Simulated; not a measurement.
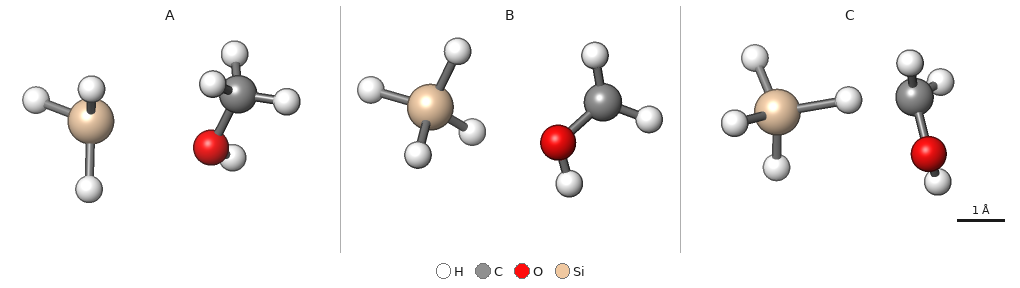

Three geometries of CH7OSi (multiplicity 2): a saddle point and the two minima that it joins, in shuffled order. A ball-and-stick model, seen at a tilt. Sticks join atoms that are closer than about 1.2 times the sum of their covalent radii (a little more with hydrogen).

Stationary points at PBE0-D4/def2-TZVP, single-point energies with PBE0-D4 (def2-TZVPP where no basis is named). The energies are electronic, without zero-point or thermal terms, and both ends are the minima reached downhill from the saddle, with any fragments still in contact.

**Identify the saddle point and describe the reaction.**

Frame C is the saddle point. Counted by bonded pieces, A holds CH₄O + SiH₃ and B holds CH₃O + SiH₄. From A over the saddle to B, a bond forms: H–Si (3.56 → 1.66 → 1.48 Å). A bond breaks: C–H (1.10 → 1.53 → 3.35 Å). The saddle has one imaginary mode, 1158i cm⁻¹. With PBE0-D4 the barrier is 16.9 kcal/mol from A and 8.7 kcal/mol from B, and B lies 8.1 kcal/mol above A.

Limits of the set-up: the start holds two separate molecules, 2.9 Å apart at their closest, whose relative position is a soft coordinate.

Wall times with 10 atoms in the input: PBE0-D4/def2-TZVPP (3 runs), 2.5 to 2.8 s each; PBE0-D4/def2-TZVP vibrational analysis (3 runs), 68 to 72 s each. They ran on 4 threads of Arm Neoverse V2. The times give a sense of scale, and aren't a controlled comparison. The hosts were shared, so the times are rough. The program was a development build.
